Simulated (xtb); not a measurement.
## CH4FGeO (charge +1): molecular dynamics

CH4FGeO, charge +1, computed with GFN1-xTB, ALPB solvent dioxane (xtb 6.7.1).

The dynamics carries a metadynamics bias. The geometry was optimised with GFN2-xTB.

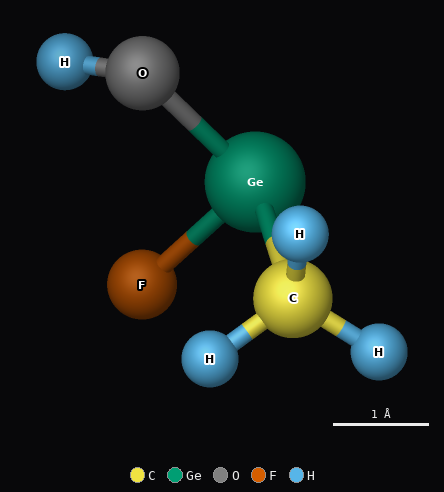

The input geometry (ball-and-stick view, seen at a tilt). Sticks mark near contacts. Bond lengths as drawn: C–Ge 2.13 Å, C–H 1.08 Å, F–Ge 1.85 Å, Ge–O 1.78 Å and H–O 0.95 Å.

Summary:

- outcome: finished
- trajectory: 10 frames kept, 900 fs
- electrons treated: 24
- potential energy (a single point apart from the frames shown): −15.327374 hartree
- dispersion energy (a single point apart from the frames shown): −0.001903 hartree
- solvation energy (a single point apart from the frames shown): −0.062277 hartree
- basis functions (a single point apart from the frames shown): 30
- hardware: 1 thread of Arm Neoverse V1, 24 GiB of memory available, shared host
- wall time: 1.1 s
- peak memory: 0.08 GiB

Remarks:

Notes on the run: -1- prog_main: Charge in sdf/mol input was overwritten.

Input (input.sdf):
```

     RDKit          3D

  8  7  0  0  0  0  0  0  0  0999 V2000
   -0.7981    0.9686   -0.1454 C   0  0  0  0  0  0  0  0  0  0  0  0
   -0.2737   -1.0697    0.1541 Ge  0  0  0  0  0  4  0  0  0  0  0  0
    1.2031   -0.9114    1.1326 O   0  0  0  0  0  0  0  0  0  0  0  0
    0.5422   -1.4484   -1.4675 F   0  0  0  0  0  0  0  0  0  0  0  0
   -0.0985    1.3000   -0.9006 H   0  0  0  0  0  0  0  0  0  0  0  0
   -0.6394    1.4527    0.8081 H   0  0  0  0  0  0  0  0  0  0  0  0
   -1.8242    1.0340   -0.4785 H   0  0  0  0  0  0  0  0  0  0  0  0
    1.9807   -1.3829    0.8413 H   0  0  0  0  0  0  0  0  0  0  0  0
  2  1  1  0
  3  2  2  0
  4  2  1  0
  5  1  1  0
  6  1  1  0
  7  1  1  0
  8  3  1  0
M  CHG  1   3   1
M  END
$$$$
```

File xtb.inp:
```
$chrg 1
$spin 0
$md
   temp=300
   time=1
   step=4
   dump=100
   hmass=4
   shake=1
   nvt=false
$metadyn
   kpush=0.04
   alp=0.3
$scc
   maxiterations=500
$wall
   potential=logfermi
   sphere: 6.3, all
$end
```

Launched with:
```bash
xtb input.sdf --metadyn 50 --gfn 1 --alpb dioxane bar1M -I xtb.inp | tee out.txt
```

The program's output:
```
* xtb version 6.7.1
   ID    Z sym.   atoms
    1    6 C      1
    2   32 Ge     2
    3    8 O      3
    4    9 F      4
    5    1 H      5-8
spherical wallpotential with radius    3.3338167 Å

           -------------------------------------------------
          |                Calculation Setup                |
           -------------------------------------------------

          program call               : xtb input.sdf --metadyn 50 --gfn 1 --alpb dioxane bar1M -I xtb.inp
          coordinate file            : input.sdf
          omp threads                :                     1

########################################################################
[WARNING] Please study the warnings concerning your input carefully
-1- prog_main: Charge in sdf/mol input was overwritten
########################################################################

           -------------------------------------------------
          |                 G F N 1 - x T B                 |
           -------------------------------------------------

      * Hamiltonian:
        H0-scaling (s, p, d)           1.850000    2.250000    2.000000
        zeta-weighting                 0.000000
      * Dispersion:
        s8                             2.400000
        a1                             0.630000
        a2                             5.000000
        s9                             0.000000
      * Repulsion:
        kExp                           1.500000
        rExp                           1.000000
      * Coulomb:
        alpha                          2.000000
        third order                    atomic
        anisotropic                    false
      * Halogen bond correction:
        rad-scale                      1.300000
        damping                        0.440000

      * Solvation model:               ALPB
        Solvent                        dioxane
        Parameter file                 internal GFN1-xTB/ALPB
        Dielectric constant                2.2099E+00
        Reference state                gsolv [1 bar gas/1 M solution]
        Free energy shift                  5.6862E-03 Eh       3.5682E+00 kcal/mol
        Temperature                        3.0000E+02 K
        Density                            1.0300E+00 kg/L
        Solvent mass                       8.8110E+01 g/mol
        Interaction kernel             P16
        Born radius scaling (c1)           1.0935E+00
        Born radii integrator          GBOBC
        Born offset                        0.0000E+00 a0       0.0000E+00 AA
        H-bond correction              true
        Ion screening                  false
        Surface tension                    1.0000E-05 Eh       1.5569E+01 dyn/cm
        Grid points                               230 per atom

          ...................................................
          :                      SETUP                      :
          :.................................................:
          :  # basis functions                  30          :
          :  # atomic orbitals                  29          :
          :  # shells                           17          :
          :  # electrons                        24          :
          :  # halogen bonds                     0          :
          :  max. iterations                   500          :
          :  Hamiltonian                  GFN1-xTB          :
          :  restarted?                      false          :
          :  GBSA solvation                   true          :
          :  PC potential                    false          :
          :  electronic temp.          300.0000000     K    :
          :  accuracy                    1.0000000          :
          :  -> integral cutoff          0.2500000E+02      :
          :  -> integral neglect         0.1000000E-07      :
          :  -> SCF convergence          0.1000000E-05 Eh   :
          :  -> wf. convergence          0.2000000E-04 e    :
          :  Broyden damping             0.4000000          :
          :  net charge                          1          :
          :  unpaired electrons                  0          :
          ...................................................

 iter      E             dE          RMSdq      gap      omega  full diag
   1    -15.2318998 -0.152319E+02  0.656E+00    3.03       0.0  T
   2    -15.0615979  0.170302E+00  0.581E+00    2.85       1.0  T
   3    -15.1723107 -0.110713E+00  0.323E+00    1.88       1.0  T
   4    -15.1327863  0.395243E-01  0.322E+00    2.79       1.0  T
   5    -15.4062376 -0.273451E+00  0.405E-01    2.26       1.0  T
   6    -15.4062584 -0.208348E-04  0.296E-01    2.25       1.0  T
   7    -15.4068445 -0.586150E-03  0.910E-02    2.25       1.0  T
   8    -15.4069050 -0.604911E-04  0.272E-02    2.23       1.3  T
   9    -15.4069089 -0.382601E-05  0.532E-03    2.23       6.6  T
  10    -15.4069091 -0.286855E-06  0.111E-03    2.23      31.9  T
  11    -15.4069092 -0.149910E-07  0.323E-04    2.23     109.4  T
  12    -15.4069092 -0.995962E-09  0.567E-05    2.23     623.5  T
  13    -15.4069092 -0.238085E-10  0.790E-06    2.23    4478.1  T

   *** convergence criteria satisfied after 13 iterations ***

         #    Occupation            Energy/Eh            Energy/eV
      -------------------------------------------------------------
         1        2.0000           -0.9014867             -24.5307
       ...           ...                  ...                  ...
         6        2.0000           -0.6544517             -17.8085
         7        2.0000           -0.6524855             -17.7550
         8        2.0000           -0.6379192             -17.3587
         9        2.0000           -0.6326732             -17.2159
        10        2.0000           -0.6153531             -16.7446
        11        2.0000           -0.6074674             -16.5300
        12        2.0000           -0.5945797             -16.1793 (HOMO)
        13                         -0.5126067             -13.9487 (LUMO)
        14                         -0.3318376              -9.0298
        15                         -0.3088187              -8.4034
        16                         -0.2904853              -7.9045
        17                         -0.2818824              -7.6704
       ...                                ...                  ...
        29                          0.3771118              10.2617
      -------------------------------------------------------------
                  HL-Gap            0.0819730 Eh            2.2306 eV
             Fermi-level           -0.5535932 Eh          -15.0640 eV

 SCC (total)                   0 d,  0 h,  0 min,  0.006 sec
 SCC setup                      ...        0 min,  0.000 sec (  3.276%)
 Dispersion                     ...        0 min,  0.000 sec (  0.397%)
 classical contributions        ...        0 min,  0.000 sec (  0.122%)
 integral evaluation            ...        0 min,  0.001 sec ( 18.110%)
 iterations                     ...        0 min,  0.003 sec ( 46.456%)
 molecular gradient             ...        0 min,  0.002 sec ( 30.002%)
 printout                       ...        0 min,  0.000 sec (  1.400%)

         :::::::::::::::::::::::::::::::::::::::::::::::::::::
         ::                     SUMMARY                     ::
         :::::::::::::::::::::::::::::::::::::::::::::::::::::
         :: total energy             -15.327373691398 Eh    ::
         :: w/o Gsasa/hb/shift       -15.327624965181 Eh    ::
         :: gradient norm              0.081544602988 Eh/a0 ::
         :: HOMO-LUMO gap              2.230600157979 eV    ::
         ::.................................................::
         :: SCC energy               -15.406909162097 Eh    ::
         :: -> electrostatic           0.169134227027 Eh    ::
         :: -> Gsolv                  -0.062277007775 Eh    ::
         ::    -> Gelec               -0.062528281558 Eh    ::
         ::    -> Gsasa               -0.004369653841 Eh    ::
         ::    -> Ghb                 -0.001065303577 Eh    ::
         ::    -> Gshift               0.005686231201 Eh    ::
         :: repulsion energy           0.081438189949 Eh    ::
         :: dispersion energy         -0.001902865611 Eh    ::
         :: halogen bond corr.         0.000000000000 Eh    ::
         :: add. restraining           0.000000146361 Eh    ::
         :: total charge               1.000000000000 e     ::
         :::::::::::::::::::::::::::::::::::::::::::::::::::::

           -------------------------------------------------
          |                Property Printout                |
           -------------------------------------------------

    * Orbital Energies and Occupations

         #    Occupation            Energy/Eh            Energy/eV
      -------------------------------------------------------------
         1        2.0000           -0.9014867             -24.5307
         2        2.0000           -0.8642782             -23.5182
         3        2.0000           -0.7649596             -20.8156
         4        2.0000           -0.7383065             -20.0903
         5        2.0000           -0.6835506             -18.6004
         6        2.0000           -0.6544517             -17.8085
         7        2.0000           -0.6524855             -17.7550
         8        2.0000           -0.6379192             -17.3587
         9        2.0000           -0.6326732             -17.2159
        10        2.0000           -0.6153531             -16.7446
        11        2.0000           -0.6074674             -16.5300
        12        2.0000           -0.5945797             -16.1793 (HOMO)
        13                         -0.5126067             -13.9487 (LUMO)
        14                         -0.3318376              -9.0298
        15                         -0.3088187              -8.4034
        16                         -0.2904853              -7.9045
        17                         -0.2818824              -7.6704
        18                         -0.2722539              -7.4084
        19                         -0.2489183              -6.7734
        20                         -0.2147999              -5.8450
        21                         -0.1766977              -4.8082
        22                         -0.1219548              -3.3186
        23                         -0.1082777              -2.9464
       ...                                ...                  ...
        29                          0.3771118              10.2617
      -------------------------------------------------------------
                  HL-Gap            0.0819730 Eh            2.2306 eV
             Fermi-level           -0.5535932 Eh          -15.0640 eV

  Mulliken/CM5 charges         n(s)   n(p)   n(d)
     1      0.06042 -0.07831   1.102  2.837  0.000
     2      0.87509  0.88381   1.494  1.093  0.538
     3     -0.49537 -0.69562   1.724  4.771  0.000
     4     -0.26179 -0.26940   1.856  5.406  0.000
     5      0.13502  0.18914   0.865  0.000  0.000
     6      0.12736  0.18121   0.873  0.000  0.000
     7      0.12090  0.17338   0.879  0.000  0.000
     8      0.43836  0.61579   0.562  0.000  0.000

Wiberg/Mayer (AO) data.
largest (>0.10) Wiberg bond orders for each atom

 ---------------------------------------------------------------------------
     #   Z sym  total        # sym  WBO       # sym  WBO       # sym  WBO
 ---------------------------------------------------------------------------
     1   6      3.882 --     7      0.948     6      0.940     5      0.930
                             2      0.845     4      0.114     3      0.101
     2  32      3.363 --     3      1.312     4      1.066     1      0.845
     3   8      2.258 --     2      1.312     8      0.780     1      0.101
     4   9      1.248 --     2      1.066     1      0.114
     5   1      0.983 --     1      0.930
     6   1      0.985 --     1      0.940
     7   1      0.985 --     1      0.948
     8   1      0.810 --     3      0.780
 ---------------------------------------------------------------------------

 dipole moment from electron density (au)
     X       Y       Z
  -1.1634  -1.1137   0.6483  total (Debye):    4.413

           -------------------------------------------------
          | TOTAL ENERGY              -15.327373691398 Eh   |
          | GRADIENT NORM               0.081544602988 Eh/α |
          | HOMO-LUMO GAP               2.230600157979 eV   |
           -------------------------------------------------
           -------------------------------------------------
          |                  Meta Dynamics                  |
           -------------------------------------------------
 trajectories on xtb.trj or xtb.trj.<n>

 MD time /ps        :    1.00
 dt /fs             :    4.00
 SCC accuracy       :    2.00
 temperature /K     :  300.00
 max steps          :   250
 block length (av.) :  1250
 dumpstep(trj) /fs  :  100.00    25
 dumpstep(coords)/fs: 1000.00   250
 H atoms mass (amu) :     4
 # deg. of freedom  :    20
 SHAKE on. # bonds  :           4  all: F
 --- metadynamics parameter ---
 kpush  :    0.040
 alpha  :    0.300
 update :      50
         time (ps)    <Epot>      Ekin   <T>   T     Etot       error
      0    0.00      0.00000   0.0475    0.    0.   -15.27927   -0.0006
    200    0.80    -15.24553   0.0310 1615.  979.   -15.27791    0.0075
 average properties
 Epot               :  -15.259727270467909
 Epot (accurate SCC):  -15.319817466519218
 Ekin               :   5.0962563378837859E-002
 Etot               :  -15.208764707089072
 T                  :   1609.2719883388374
 normal exit of md()

------------------------------------------------------------------------
------------------------------------------------------------------------
 total:
 *  cpu-time:     0 d,  0 h,  0 min,  1.083 sec
 * ratio c/w:     1.000 speedup
 SCF:
 *  cpu-time:     0 d,  0 h,  0 min,  0.006 sec
 * ratio c/w:     1.000 speedup
 MD:
 *  cpu-time:     0 d,  0 h,  0 min,  1.071 sec
 * ratio c/w:     1.000 speedup
```

Standard error:
```
normal termination of xtb
```

Trajectory as extended XYZ (Å, eV, eV/Å), 10 frames, from step=0 to step=9:
```
8
Properties=species:S:1:pos:R:3 step=0 time_fs=0.0 energy=-417.06276
C    -0.7981    0.9686   -0.1454
Ge   -0.2737   -1.0697    0.1541
O     1.2031   -0.9114    1.1326
F     0.5422   -1.4484   -1.4675
H    -0.0985    1.3000   -0.9006
H    -0.6394    1.4527    0.8081
H    -1.8242    1.0340   -0.4785
H     1.9807   -1.3829    0.8413
8
Properties=species:S:1:pos:R:3 step=1 time_fs=100.0 energy=-417.67236
C    -1.1761    0.6130    0.0880
Ge    0.0667   -0.6784   -0.0605
O     1.5143   -1.1640    0.8102
F    -0.2934   -2.1185   -0.8551
H    -1.2997    0.6456    1.1619
H    -2.0641    0.3843   -0.4845
H    -0.7906    1.5742   -0.2211
H     1.6871   -1.9689    1.2939
8
Properties=species:S:1:pos:R:3 step=2 time_fs=200.0 energy=-417.12590
C    -1.2891    0.7389   -0.2900
Ge    0.1498   -0.6886   -0.1060
O     1.5917   -1.1726    0.7591
F    -0.6642   -2.1949    0.0519
H    -1.8547    0.4019   -1.1481
H    -0.8655    1.7269   -0.1757
H    -1.8273    0.3100    0.5434
H     2.3611   -1.5985    0.3871
8
Properties=species:S:1:pos:R:3 step=3 time_fs=300.0 energy=-416.98120
C    -0.7701    1.1729   -0.0971
Ge   -0.1094   -0.9420   -0.0410
O     1.5244   -0.4749   -0.1759
F    -0.3282   -2.6717    0.4328
H    -0.0812    1.7506    0.5040
H    -1.7942    1.1671    0.2492
H    -0.8355    1.5463   -1.1092
H     2.3449   -0.8516    0.1349
8
Properties=species:S:1:pos:R:3 step=4 time_fs=400.0 energy=-416.64835
C    -1.2757    0.7268   -0.0754
Ge    0.1862   -0.7390    0.0754
O     1.3788   -1.1762   -1.0605
F    -0.6562   -1.9777    0.8717
H    -2.1009    0.0280   -0.0553
H    -1.0845    1.5257   -0.7782
H    -0.9707    1.0459    0.9111
H     2.0810   -1.8222   -1.0229
8
Properties=species:S:1:pos:R:3 step=5 time_fs=500.0 energy=-417.31737
C    -1.0783    0.7602   -0.0982
Ge    0.0520   -0.7013   -0.0029
O     1.3778   -1.5415   -0.7943
F    -0.0961   -1.9103    1.2301
H    -0.7097    1.4070   -0.8827
H    -1.3533    1.0078    0.9175
H    -2.0059    0.4314   -0.5450
H     1.1802   -1.7124   -1.7128
8
Properties=species:S:1:pos:R:3 step=6 time_fs=600.0 energy=-416.58176
C    -0.8929    0.8378    0.0639
Ge   -0.1900   -1.0286   -0.0516
O     0.9885   -1.4797   -1.3360
F     0.6741   -1.1448    1.4781
H    -1.7640    1.2083    0.5868
H    -1.0715    1.3486   -0.8720
H    -0.0734    1.4350    0.4378
H     1.7563   -1.0303   -0.9890
8
Properties=species:S:1:pos:R:3 step=7 time_fs=700.0 energy=-417.12165
C    -1.0975    0.8082    0.0636
Ge    0.0732   -0.8018    0.0085
O     0.4854   -1.6853   -1.4432
F     0.8063   -1.2352    1.4709
H    -0.6735    1.2901   -0.8068
H    -1.1779    0.9510    1.1322
H    -2.0860    0.3751    0.0063
H     0.0040   -2.4317   -1.7937
8
Properties=species:S:1:pos:R:3 step=8 time_fs=800.0 energy=-416.57647
C    -1.1856    0.7235   -0.3062
Ge    0.1437   -0.6437    0.0828
O    -0.3448   -2.0680   -0.7914
F     1.2188   -1.4764    1.0717
H    -1.4810    1.0825    0.6703
H    -1.7084    0.3080   -1.1563
H    -0.5181    1.5338   -0.5631
H     0.1209   -2.6773   -1.3603
8
Properties=species:S:1:pos:R:3 step=9 time_fs=900.0 energy=-416.74176
C    -0.6737    1.1070    0.0505
Ge   -0.1919   -0.9808    0.1879
O     0.0444   -2.2294   -0.9873
F     1.5075   -0.4745    0.3525
H    -1.5434    1.5450   -0.4200
H     0.1499    1.2823   -0.6275
H    -0.3781    1.4558    1.0298
H    -0.1853   -3.1406   -1.1568
```

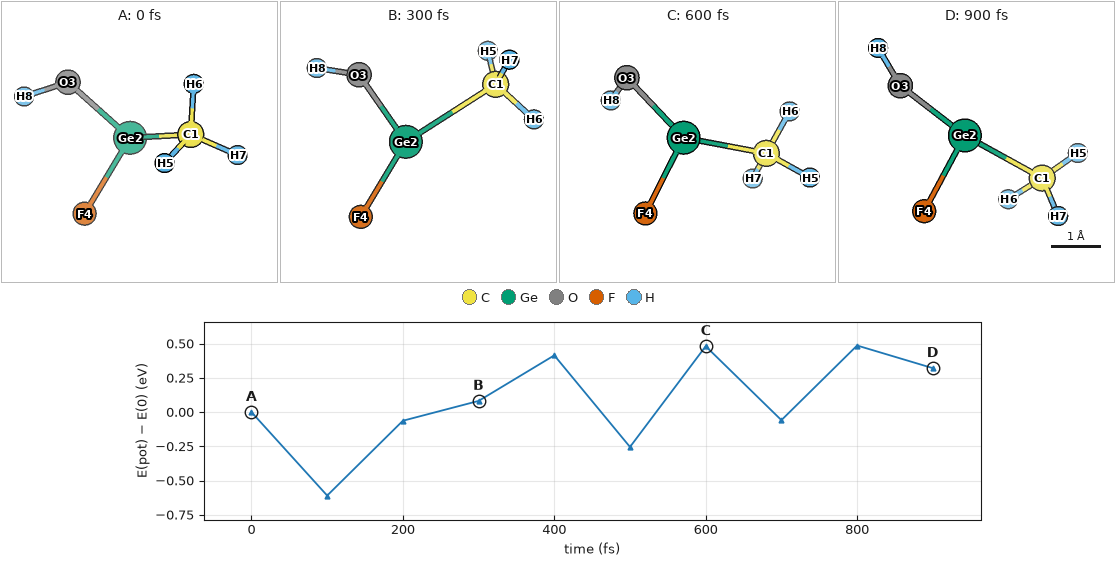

Frames of the molecular dynamics (ball-and-stick, seen at a tilt) above the curves, on which the letters mark them. The trajectory kept here has 10 frames over 900 fs. The potential energy ends 0.321 eV above its first value. After an unweighted best fit of the last frame on the first, the root-mean-square displacement is 1.07 Å, and F4 has moved furthest (1.87 Å).
